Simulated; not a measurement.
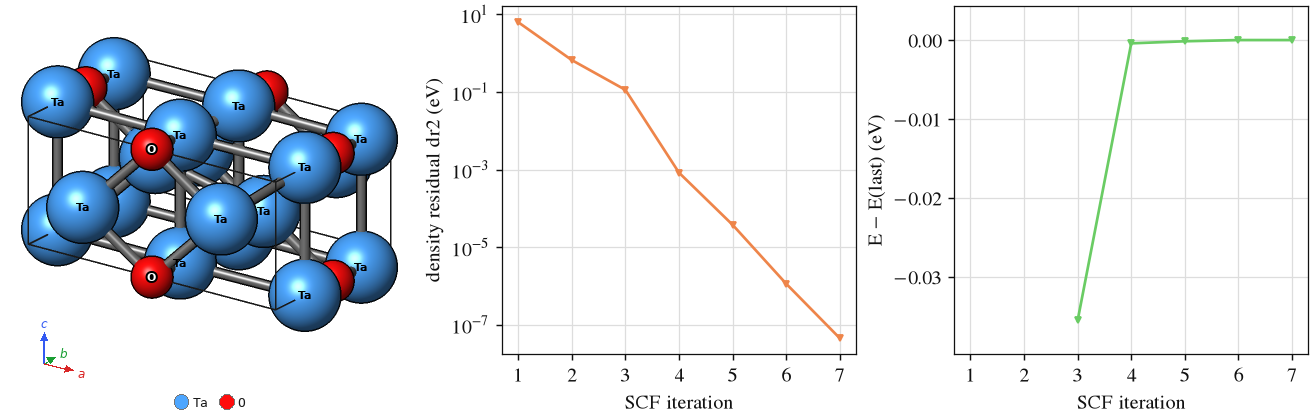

Beside the plot: the structure in its conventional cell.

The plot shows the SCF iterations of a calculation: density residual dr2, Harris–Foulkes energy less its last value. The starting density is a sum of atomic densities corrected by a trained network. The first two energies lie far off the scale and aren't drawn.

Ta4O (5 atoms in the cell), run with an electronic-structure code.

```
crystal:
  lattice:
    - [2.37324407, -3.73200574, 0.00184074]
    - [2.37324407, 3.73200574, 0.00184074]
    - [-0.49559227, 0.0, 2.27417822]
  atoms:
    - { symbol: Ta, position: [0.2544751444, 0.7455248556, 0.0] }
    - { symbol: Ta, position: [0.7803697094, 0.7803697094, 0.5983322528] }
    - { symbol: Ta, position: [0.7455248556, 0.2544751444, 0.0] }
    - { symbol: Ta, position: [0.2196302906, 0.2196302906, 0.4016677472] }
    - { symbol: O, position: [0.5, 0.5, 0.0] }
basis:
  ecutwfc: 420
kpoints:
  mp_grid: { grid: [8, 8, 16] }
hamiltonian:
  xc: pbe
scf:
  occupations: { method: fermi_dirac, width: 0.15 }
  max_iter: 60
output:
  forces: true
  eigenvalues: true
  stress: true
```

Run as:
```bash
dft run input.yaml --threads 1 --pin off --max-ram 2560MiB --backend cpu --events-out ev --progress --plain --runs-dir out
```

Question: Was self-consistency reached?

Answer: Converged, in 7 iterations. The residual falls at every step.

Question: Is anything amiss with this input?

Answer: The input holds a fault (a lattice far too small). The SCF closed all the same, which doesn't make the results meaningful for the real system.

The run behind this (5 atoms in its input) needed 8.7 s of wall time on one thread of AMD EPYC 9R45 (Zen 5), with a peak memory of 0.58 GiB. The host was shared with other jobs. The program was a development build.
